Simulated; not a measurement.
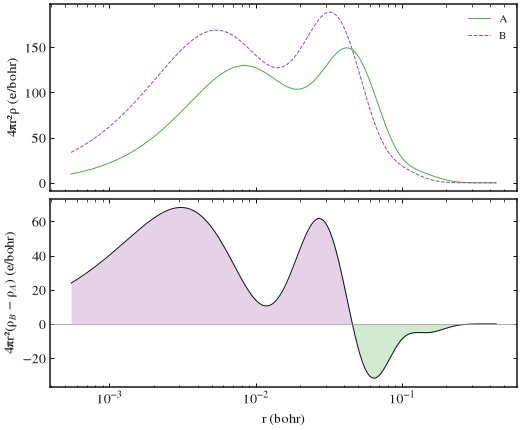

Two nuclei with the same 11 electrons, [Ne] 3s1 (high spin), were computed: Ds⁹⁹⁺; U⁸¹⁺. Theory: scalar-relativistic Kohn-Sham, PBE, spin-polarised, spherical densities, point nucleus (computed with the in-house radial solver).

The plot shows both radial densities and the radial density of run B less that of run A; on the logarithmic r axis, areas aren't charges.

Assign A and B and describe the change of the density.

Answer. A is U⁸¹⁺; B is Ds⁹⁹⁺. B holds 1.7 electrons more than A where the difference is positive (most at r = 0.0031 bohr) and 1.7 electrons fewer where it is negative (most at r = 0.064 bohr), with no net change. The larger nuclear charge draws every shell in.

Cost: of two timed runs behind this, the shorter needed 0.11 s of wall time and the longer 0.12 s, on one thread (processor not recorded).
